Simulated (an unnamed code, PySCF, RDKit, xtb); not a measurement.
# BeSF2: a search for the lowest isomer

Given the formula BeSF2 and nothing else, which arrangement of the atoms is the most stable in the gas at 298.15 K, and what are its properties?

Plan: many cheap relaxations first (GFN2-xTB), then density-functional screening, relaxation at B3LYP-D3(BJ)/def2-SVP, vibrations and a final energy. The numbers are computed, not measured.

4 further runs of the same task are left out: 4 set aside as unsound or not needed.

## (1) Drawing up candidates

A program enumerates the bonding patterns with one Lewis structure each (two rings at most, one unusual centre or charged pair), with their diastereomers. O–O, O–halogen and N–halogen bonds and N–N–N chains are not drawn. That gives 1 candidate.

| label | SMILES | spin |
| --- | --- | --- |
| c544 | [F][Be][S]F | singlet |

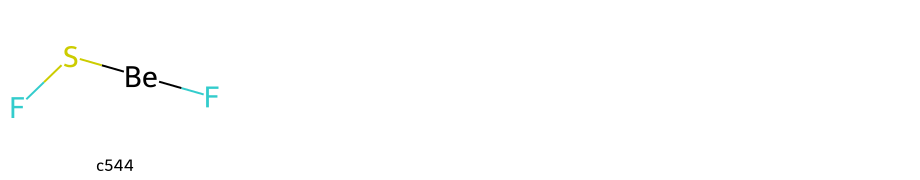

Structural formulas of the candidates.

Candidates are built by distance geometry, with a force field where one applies, in up to four conformers (letters a to d). 10 starts with atoms placed at random are added, to find patterns that the rules miss.

## (2) First filter: tight binding

All 11 starts are relaxed the same way. One of them, c527 (atoms placed at random), in full:

start.xyz

```xyz
4
c527
Be     1.241690     0.287090     0.382210
F     -0.624910     1.257210    -1.014240
F     -0.647780    -0.275430     0.949260
S      0.759240     1.210350    -1.257030
```

Launch:

```sh
$ xtb start.xyz --gfn 2 --opt
```

Log (excerpt; [...] marks lines left out):

```text
* xtb version 6.7.1
[...]
          :  # basis functions                  22          :
[...]
          :  # electrons                        22          :
[...]
          :  Hamiltonian                  GFN2-xTB          :
[...]
          :  net charge                          0          :
          :  unpaired electrons                  0          :
[...]
   *** convergence criteria satisfied after 30 iterations ***
[...]
   *** GEOMETRY OPTIMIZATION CONVERGED AFTER 22 ITERATIONS ***
[...]
   *** convergence criteria satisfied after 3 iterations ***
[...]
         ::                     SUMMARY                     ::
         :::::::::::::::::::::::::::::::::::::::::::::::::::::
         :: total energy             -13.459181193267 Eh    ::
         :: gradient norm              0.000698815673 Eh/a0 ::
         :: HOMO-LUMO gap              2.202376871778 eV    ::
         ::.................................................::
         :: SCC energy               -13.492527141650 Eh    ::
         :: -> isotropic ES           -0.027482886065 Eh    ::
         :: -> anisotropic ES         -0.001405970076 Eh    ::
         :: -> anisotropic XC          0.005572109613 Eh    ::
         :: -> dispersion             -0.001339379379 Eh    ::
         :: repulsion energy           0.033345948383 Eh    ::
         :: add. restraining           0.000000000000 Eh    ::
         :: total charge               0.000000000000 e     ::
         :::::::::::::::::::::::::::::::::::::::::::::::::::::
[...]
        11        2.0000           -0.4103346             -11.1658 (HOMO)
        12                         -0.3293987              -8.9634 (LUMO)
[...]
     #   Z          covCN         q      C6AA      α(0)
     1   4 Be       2.165     0.687    12.091     8.028
     2   9 F        1.438    -0.200    11.223     3.959
     3   9 F        0.668    -0.364    13.096     4.272
     4  16 S        1.614    -0.123   146.092    20.350
[...]
     #   Z sym  total        # sym  WBO       # sym  WBO       # sym  WBO
 ---------------------------------------------------------------------------
     1   4 Be   2.151 --     3 F    1.048     4 S    0.774     2 F    0.329
     2   9 F    1.269 --     4 S    0.923     1 Be   0.329
     3   9 F    1.110 --     1 Be   1.048
     4  16 S    1.743 --     2 F    0.923     1 Be   0.774
 ---------------------------------------------------------------------------
[...]
molecular dipole:
                 x           y           z       tot (Debye)
 q only:        0.440      -0.062       0.018
   full:        0.211       0.140      -0.217       0.846
molecular quadrupole (traceless):
[...]
          | TOTAL ENERGY              -13.459181193267 Eh   |
          | GRADIENT NORM               0.000698815673 Eh/α |
          | HOMO-LUMO GAP               2.202376871778 eV   |
           -------------------------------------------------
[...]
```

## (3) The minima found

10 of the 11 relaxations converged; 9 ended on a minimum already found. 1 distinct structure remains:

| label | start | SMILES after | spin | energy (kcal/mol) | note |
| --- | --- | --- | --- | --- | --- |
| c544a | drawn and random | [F][Be]1[F][S]1 ‡ | singlet | 0.0 | bonds changed |

‡ marks the bonded skeleton alone, with all bonds drawn single: no Lewis structure was assigned that passes a check against the bond lengths.

## (4) Single points on the low minima

A choice of the minima (the low ones first, few conformers of a pattern, up to a cap) and the lowest that fell apart get a single point at r2SCAN-D4/def2-SVP on the tight-binding geometry, and one at HF/STO-3G for comparison. The lowest singlets are also tried as triplets at the same geometry (label ending in t). The first, c544a:

input.yaml

```yaml
crystal:
  periodic: [false, false, false]
  atoms:
    - {symbol: Be, position_ang: [1.305211, -0.107702, -3.262495]}
    - {symbol: F, position_ang: [1.316309, -0.308090, -4.624792]}
    - {symbol: F, position_ang: [0.202082, -0.635979, -2.151383]}
    - {symbol: S, position_ang: [1.478865, 0.290660, -1.375476]}
basis:
  gaussian:
    orbitals: def2-SVP
hamiltonian:
  xc: {name: r2SCAN}
  dispersion: d4
scf:
  lower_state_search: "off"
```

Launch:

```sh
$ dft run input.yaml --threads 1 --pin off --max-ram 2610MiB --events-out events.jsonl --progress --plain --runs-dir runs
```

Log (excerpt; [...] marks lines left out):

```text
Warning: RAYON_NUM_THREADS=1 ignored (pool sized by the plan → 1); use --threads N
Functional definition: r2SCAN
  name "r2SCAN"
[...]
635 factors; their error is unknown
[...]
mean field -16660.70031859 eV, -612.2694436799 hartree, gradient 7.6e-6 eV, S^2 0.000000; 0 other end points of the search recorded, 0 dependent functions left out
reference -16660.70033179 eV, -612.2694441651 hartree; 19, 19 occupied and 36, 36 virtual orbitals, 635 factors
Total energy: -16660.71381102 eV, -612.2699395175 hartree
Checks for a lower state left out: stability, starts, cluster_reference, orbital_swaps, neighbouring_geometries, increment
```

It took 2.3 s on 1 thread of Intel Xeon at 2.50GHz (Skylake/Cascade Lake), shared host.

Relative energies in kcal/mol, each column from its lowest structure that stays in one piece:

| label | SMILES | spin | GFN2-xTB | HF/STO-3G | r2SCAN-D4/def2-SVP |
| --- | --- | --- | --- | --- | --- |
| c544a | [F][Be]1[F][S]1 ‡ | singlet | 0.0 | 0.0 | 0.0 |
| c544at | [F][Be]1[F][S]1 ‡ | triplet | – | – | 39.8 |

‡ marks the bonded skeleton alone, with all bonds drawn single: no Lewis structure was assigned that passes a check against the bond lengths.

## (5) Third filter: density-functional geometries

2 candidates are relaxed at B3LYP-D3(BJ)/def2-SVP (chosen among the lowest in one piece, with other spins of them). The first, c544a:

Edit input.yaml of step 4 so:

```diff
@@ -10,6 +10,8 @@
     orbitals: def2-SVP
-hamiltonian:
-  xc: {name: r2SCAN}
-  dispersion: d4
+relax:
+  f_tol: 0.003
 scf:
   lower_state_search: "off"
+hamiltonian:
+  xc: {name: B3LYP}
+  dispersion: d3bj
```

Launch:

```sh
$ dft run input.yaml --threads 1 --pin off --max-ram 2610MiB --events-out events.jsonl --progress --plain --runs-dir runs
```

Log (excerpt; [...] marks lines left out):

```text
Warning: RAYON_NUM_THREADS=1 ignored (pool sized by the plan → 1); use --threads N
[...]
Functional definition: B3LYP
  name "B3LYP"
[...]
577 factors; integrals over basis functions are off by at most 2.8e-4 eV
[...]
mean field -16664.71304950 eV, -612.4169088208 hartree, gradient 1.9e-6 eV, S^2 0.000000; 0 other end points of the search recorded, 0 dependent functions left out
[...]
reference -16664.71326652 eV, -612.4169167962 hartree; 19, 19 occupied and 36, 36 virtual orbitals, 577 factors
relax step   1: F+E_penalty+E_count = -16664.82627482 eV  Δ(F+E_penalty+E_count) = +0.000e0 eV  max|allowed force component| = 1.044e0 eV/Å  Δτ_max = 0.0000 Å  (14 SCF iters, accepted)
[...]
relax step   7: F+E_penalty+E_count = -16664.91216903 eV  Δ(F+E_penalty+E_count) = -3.837e-6 eV  max|allowed force component| = 3.772e-3 eV/Å  Δτ_max = 0.0006 Å  (13 SCF iters, accepted)
[...]
relax step   8: F+E_penalty+E_count = -16664.91216934 eV  Δ(F+E_penalty+E_count) = -3.125e-7 eV  max|allowed force component| = 1.338e-4 eV/Å  Δτ_max = 0.0001 Å  (11 SCF iters, accepted)
Total energy: -16664.91238814 eV, -612.4242343807 hartree
Atom 0 at     1.223015    -0.159550    -3.263450 Å, force     0.000004    -0.000008    -0.000134 eV/Å
Atom 1 at     1.380797    -0.270446    -4.644358 Å, force     0.000003     0.000007     0.000069 eV/Å
Atom 2 at     0.162059    -0.658313    -2.131541 Å, force     0.000023     0.000020     0.000048 eV/Å
Atom 3 at     1.536596     0.327199    -1.374797 Å, force    -0.000030    -0.000020     0.000017 eV/Å
Dipole moment:     0.116269     0.118689     0.295489 e Å
Checks for a lower state left out: stability, starts, cluster_reference, orbital_swaps, neighbouring_geometries, increment
```

Run time: 24 s. Hardware: 1 thread of Intel Xeon at 2.50GHz (Skylake/Cascade Lake), shared host.

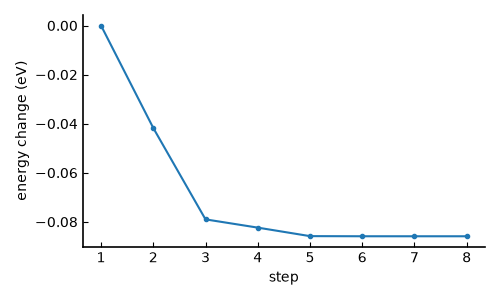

Energy along the run, all evaluated steps.

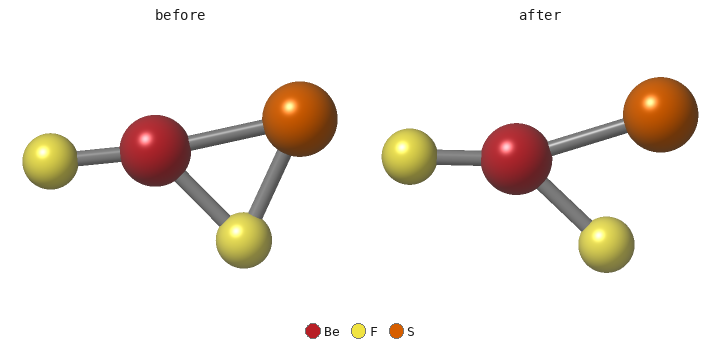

Before and after, at one scale.

After the run. Bond lengths: Be1–F2 1.394 Å, Be1–F3 1.630 Å, Be1–S4 1.975 Å. Angles: F2–Be1–F3 137.5°, F2–Be1–S4 161.5°, F3–Be1–S4 61.0°.

## (6) Ranking at B3LYP-D3(BJ)/def2-SVP

| label | spin | r2SCAN-D4/def2-SVP (kcal/mol) | B3LYP-D3(BJ)/def2-SVP, relaxed (kcal/mol) | time | note |
| --- | --- | --- | --- | --- | --- |
| c544at | triplet | 39.8 | 0.0 | 1.8 min | rearranged to [F][Be]([F])[S] ‡ |
| c544a | singlet | 0.0 | 3.8 | 24 s |  |

‡ marks the bonded skeleton alone, with all bonds drawn single: no Lewis structure was assigned that passes a check against the bond lengths.

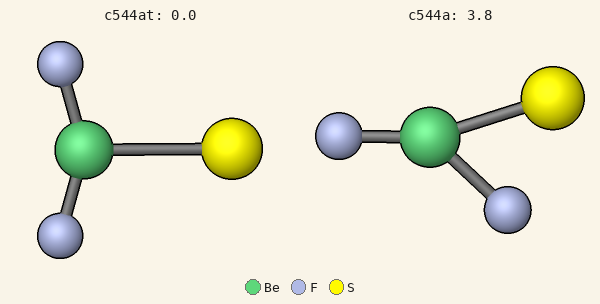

The relaxed structures, with energies at B3LYP-D3(BJ)/def2-SVP in kcal/mol.

## (7) Vibrations and thermal terms

The lowest few in one piece go on as finalists. Harmonic vibrations at B3LYP-D3(BJ)/def2-SVP test each finalist and give the zero-point energy and the thermal terms. The first, c544at:

input.yaml

```yaml
basis:
  gaussian:
    orbitals: def2-SVP
crystal:
  periodic: [false, false, false]
  atoms:
    - {symbol: Be, position_ang: [0.869080, -0.364858, -3.144644]}
    - {symbol: F, position_ang: [1.587997, -0.092346, -4.333145]}
    - {symbol: F, position_ang: [-0.240827, -0.971307, -2.508994]}
    - {symbol: S, position_ang: [2.086216, 0.667400, -1.427363]}
hamiltonian:
  xc: {name: B3LYP}
  dispersion: d3bj
magnetization:
  spin_polarized: true
  initial_magnetization: 2
phonons: {}
scf:
  lower_state_search: "off"
```

Launch:

```sh
$ dft run input.yaml --threads 1 --pin off --max-ram 2610MiB --events-out events.jsonl --progress --plain --runs-dir runs
```

Log (excerpt; [...] marks lines left out):

```text
Warning: RAYON_NUM_THREADS=1 ignored (pool sized by the plan → 1); use --threads N
[... 2 set-up lines as earlier in the session ...]
[...]
576 factors; integrals over basis functions are off by at most 2.1e-4 eV
[...]
mean field -16664.96627242 eV, -612.4262145915 hartree, gradient 3.8e-6 eV, S^2 2.003417; 0 other end points of the search recorded, 0 dependent functions left out
[...]
reference -16664.96649684 eV, -612.4262228387 hartree; 20, 18 occupied and 35, 37 virtual orbitals, 576 factors
[...]
576 factors; integrals over basis functions are off by at most 2.0e-4 eV
mean field -16664.96618176 eV, -612.4262112598 hartree, gradient 1.7e-6 eV, S^2 2.003419; 0 other end points of the search recorded, 0 dependent functions left out
[...]
reference -16664.96640619 eV, -612.4262195077 hartree; 20, 18 occupied and 35, 37 virtual orbitals, 576 factors
[...]
576 factors; integrals over basis functions are off by at most 2.1e-4 eV
[...]
576 factors; integrals over basis functions are off by at most 2.0e-4 eV
mean field -16664.96622465 eV, -612.4262128362 hartree, gradient 2.3e-6 eV, S^2 2.003417; 0 other end points of the search recorded, 0 dependent functions left out
[...]
reference -16664.96644908 eV, -612.4262210838 hartree; 20, 18 occupied and 35, 37 virtual orbitals, 576 factors
Total energy: -16665.07732596 eV, -612.4302957340 hartree
Atom 0 at     0.869080    -0.364858    -3.144644 Å, force     0.000341    -0.002809     0.000627 eV/Å
Atom 1 at     1.587997    -0.092346    -4.333145 Å, force     0.000201     0.001221    -0.001634 eV/Å
Atom 2 at    -0.240827    -0.971307    -2.508994 Å, force    -0.001048     0.000687     0.000038 eV/Å
Atom 3 at     2.086216     0.667400    -1.427363 Å, force     0.000505     0.000901     0.000969 eV/Å
Dipole moment:     0.400552     0.340921     0.565733 e Å
Vibrations: 19.78 188.82 346.21 357.29 756.57 1452.93 cm⁻¹, zero-point energy 0.193514 eV
Checks for a lower state left out: stability, starts, cluster_reference, orbital_swaps, neighbouring_geometries, increment
```

Run time: 86 s. Hardware: 1 thread of Intel Xeon at 2.50GHz (Skylake/Cascade Lake), shared host.

## (8) Zero-point energy and free-energy terms

At 298.15 K and 1 atm, ideal gas, rigid rotor and harmonic oscillator:

| label | SMILES | spin | point group | lowest mode (cm⁻¹) | zero-point (kcal/mol) | G − E (kcal/mol) |
| --- | --- | --- | --- | --- | --- | --- |
| c544at | [F][Be]([F])[S] ‡ | triplet | C2v | 20 | 4.5 | -14.8 |
| c544a | [F][Be]1[F][S]1 ‡ | singlet | Cs | 243 | 4.8 | -12.5 |

‡ marks the bonded skeleton alone, with all bonds drawn single: no Lewis structure was assigned that passes a check against the bond lengths.

## (9) Energies at the top level

Single points at CCSD(T)/def2-TZVPP on the refined geometries decide the order.

c544at, CCSD(T)/def2-TZVPP:

input.yaml

```yaml
crystal:
  periodic: [false, false, false]
  atoms:
    - symbol: Be
      position_ang: [0.869080, -0.364858, -3.144644]
    - symbol: F
      position_ang: [1.587997, -0.092346, -4.333145]
    - symbol: F
      position_ang: [-0.240827, -0.971307, -2.508994]
    - symbol: S
      position_ang: [2.086216, 0.667400, -1.427363]
basis:
  gaussian: {orbitals: def2-TZVPP}
correlation: {method: ccsd_t, frozen_orbitals: {S: 5, F: 1, Be: 0}}
scf: {omitted_lower_state_checks: [cluster_reference]}
magnetization: {spin_polarized: true, initial_magnetization: 2}
```

Launch:

```sh
$ dft run input.yaml --threads 1 --pin off --max-ram 2610MiB --events-out events.jsonl --progress --plain --runs-dir runs
```

Log (excerpt; [...] marks lines left out):

```text
Warning: RAYON_NUM_THREADS=1 ignored (pool sized by the plan → 1); use --threads N
Functional definition: HF
  name "HF"
[...]
802 factors; integrals over basis functions are off by at most 7.0e-4 eV
[...]
mean field -16633.67142508 eV, -611.2761501643 hartree, gradient 4.3e-6 eV, S^2 2.014884; 7 other end points of the search recorded, 0 dependent functions left out
7 core orbitals not correlated: weight in the atoms' cores, before any rotation towards them, 1.000 or more for the frozen orbitals, at most 0.000 for the correlated occupied ones
reference -16633.67142508 eV, -611.2761501643 hartree; 13, 11 occupied and 103, 105 virtual orbitals, 802 factors
second order -18.92657809 eV of doubles, -0.00000000 eV of singles
cycle   1  -19.11229420 eV  change   -1.9e-1 eV  update   9.3e-2
[...]
cycle  10  -19.60341614 eV  change   -1.6e-5 eV  update   1.8e-5
perturbative correction -0.54485653 eV, -0.0200231081 hartree
Total energy: -16653.81969775 eV, -612.0165855280 hartree
Checks for a lower state left out: cluster_reference
```

Wall time 2.5 min (1 thread of Intel Xeon at 2.50GHz (Skylake/Cascade Lake), shared host); peak memory 1.4 GiB.

## (10) c544a at CCSD(T)/def2-TZVPP

input.yaml

```yaml
crystal:
  periodic: [false, false, false]
  atoms:
    - {symbol: Be, position_ang: [1.223015, -0.159550, -3.263450]}
    - {symbol: F, position_ang: [1.380797, -0.270446, -4.644358]}
    - {symbol: F, position_ang: [0.162059, -0.658313, -2.131541]}
    - {symbol: S, position_ang: [1.536596, 0.327199, -1.374797]}
basis:
  gaussian: {orbitals: def2-TZVPP}
correlation: {method: ccsd_t, frozen_orbitals: {S: 5, F: 1, Be: 0}}
```

Launch:

```sh
$ dft run input.yaml --threads 1 --pin off --max-ram 2610MiB --events-out events.jsonl --progress --plain --runs-dir runs
```

Log (excerpt; [...] marks lines left out):

```text
Warning: RAYON_NUM_THREADS=1 ignored (pool sized by the plan → 1); use --threads N
[... 2 set-up lines as earlier in the session ...]
[...]
809 factors; integrals over basis functions are off by at most 7.0e-4 eV
[...]
mean field -16632.17668268 eV, -611.2212193942 hartree, gradient 9.5e-6 eV, S^2 0.000000; 0 other end points of the search recorded, 0 dependent functions left out; unrestricted orbitals would lower it
7 core orbitals not correlated: weight in the atoms' cores, before any rotation towards them, 1.000 or more for the frozen orbitals, at most 0.000 for the correlated occupied ones
reference -16632.17668268 eV, -611.2212193942 hartree; 12, 12 occupied and 104, 104 virtual orbitals, 809 factors
second order -20.07250186 eV of doubles, -0.00000000 eV of singles
cycle   1  -20.03800047 eV  change    3.5e-2 eV  update   1.1e-1
[...]
cycle  13  -20.64004137 eV  change   -2.0e-6 eV  update   5.8e-6
perturbative correction -0.69650551 eV, -0.0255961054 hartree
Total energy: -16653.51322956 eV, -612.0053230295 hartree
```

Run time: 39 s. Hardware: 1 thread of Intel Xeon at 2.50GHz (Skylake/Cascade Lake), shared host; peak memory 0.61 GiB.

For c544a the log finds that unrestricted Hartree-Fock orbitals lie lower, a sign to watch the closed-shell reference there.

## (11) Free energies and the winner

Energies in kcal/mol from c544at; G adds the thermal terms to the CCSD(T)/def2-TZVPP energy.

| label | SMILES | spin | B3LYP-D3(BJ)/def2-SVP | HF/def2-TZVPP | MP2/def2-TZVPP | CCSD(T)/def2-TZVPP | G | share at equilibrium | T1 |
| --- | --- | --- | --- | --- | --- | --- | --- | --- | --- |
| c544at | [F][Be]([F])[S] ‡ | triplet | 0.0 | 0.0 | 0.0 | 0.0 | 0.0 | 100.0 % | 0.013 |
| c544a | [F][Be]1[F][S]1 ‡ | singlet | 3.8 | 34.5 | 8.0 | 7.1 | 9.3 | < 0.1 % | 0.015 |

‡ marks the bonded skeleton alone, with all bonds drawn single: no Lewis structure was assigned that passes a check against the bond lengths.

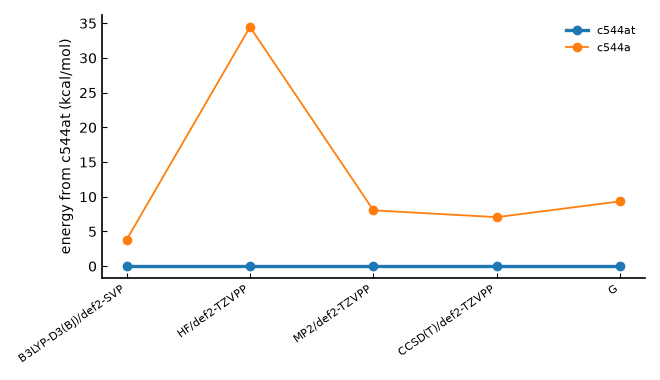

The finalists at each level, measured from c544at.

Lowest found: c544at, `[F][Be]([F])[S]` ‡, a triplet of point group C2v. Bond lengths: Be1–F2 1.415 Å, Be1–F3 1.416 Å, Be1–S4 2.344 Å. Angles: F2–Be1–F3 149.1°, F2–Be1–S4 105.5°, F3–Be1–S4 105.5°.

```xyz
4

Be    0.8691   -0.3649   -3.1446
F     1.5880   -0.0923   -4.3331
F    -0.2408   -0.9713   -2.5090
S     2.0862    0.6674   -1.4274
```

‡ marks the bonded skeleton alone, with all bonds drawn single: no Lewis structure was assigned that passes a check against the bond lengths.

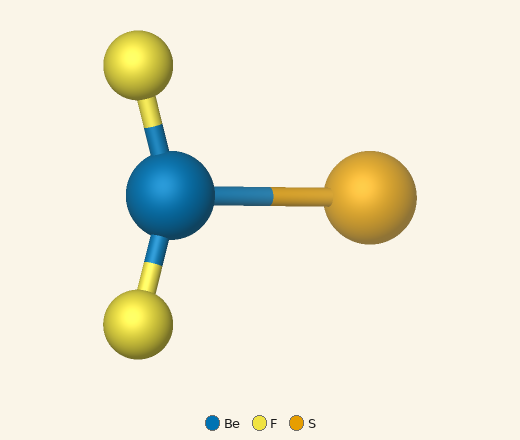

The lowest structure found, seen from a chosen angle (beryllium blue, fluorine yellow, sulfur amber).

## (12) Density, orbitals and dipole (PBE0/def2-TZVPD)

input.yaml

```yaml
crystal:
  periodic: [false, false, false]
  atoms:
    - {symbol: Be, position_ang: [0.869080, -0.364858, -3.144644]}
    - {symbol: F, position_ang: [1.587997, -0.092346, -4.333145]}
    - {symbol: F, position_ang: [-0.240827, -0.971307, -2.508994]}
    - {symbol: S, position_ang: [2.086216, 0.667400, -1.427363]}
basis:
  gaussian: {orbitals: def2-TZVPD}
output: {forces: true, orbitals: {seedname: orbitals}}
hamiltonian: {xc: pbe0}
magnetization: {spin_polarized: true, initial_magnetization: 2}
```

Launch:

```sh
$ dft run input.yaml --threads 1 --pin off --max-ram 2610MiB --events-out events.jsonl --progress --plain --runs-dir runs
```

Log (excerpt; [...] marks lines left out):

```text
Warning: RAYON_NUM_THREADS=1 ignored (pool sized by the plan → 1); use --threads N
Functional definition: PBE0
  name "PBE0"
[...]
866 factors; their error is unknown
[...]
mean field -16665.73873202 eV, -612.4546019582 hartree, gradient 1.2e-5 eV, S^2 2.006306; 4 other end points of the search recorded, 0 dependent functions left out
[...]
reference -16665.73878291 eV, -612.4546038284 hartree; 20, 18 occupied and 128, 130 virtual orbitals, 866 factors
Total energy: -16665.73878291 eV, -612.4546038284 hartree
Atom 0 at     0.869080    -0.364858    -3.144644 Å, force    -0.031893    -0.030489    -0.045331 eV/Å
Atom 1 at     1.587997    -0.092346    -4.333145 Å, force    -0.164829    -0.054593     0.315922 eV/Å
Atom 2 at    -0.240827    -0.971307    -2.508994 Å, force     0.290817     0.164466    -0.138113 eV/Å
Atom 3 at     2.086216     0.667400    -1.427363 Å, force    -0.094095    -0.079384    -0.132478 eV/Å
Dipole moment:     0.401442     0.341661     0.566970 e Å
```

Wall time 27 s (1 thread of Intel Xeon at 2.50GHz (Skylake/Cascade Lake), shared host).

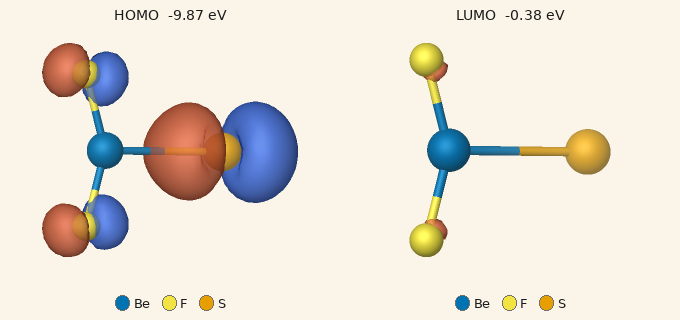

Frontier orbitals of this run (spin up), surfaces at ±0.2 Å^-3/2.

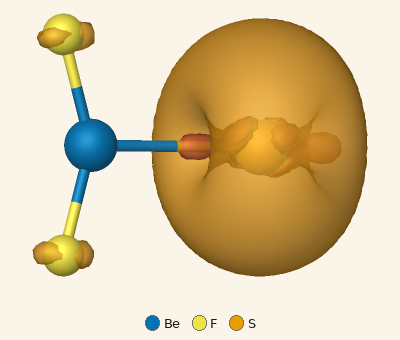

Spin density, surfaces at ±0.03 e/Å³.

(Part 1 of 2 ends here.)
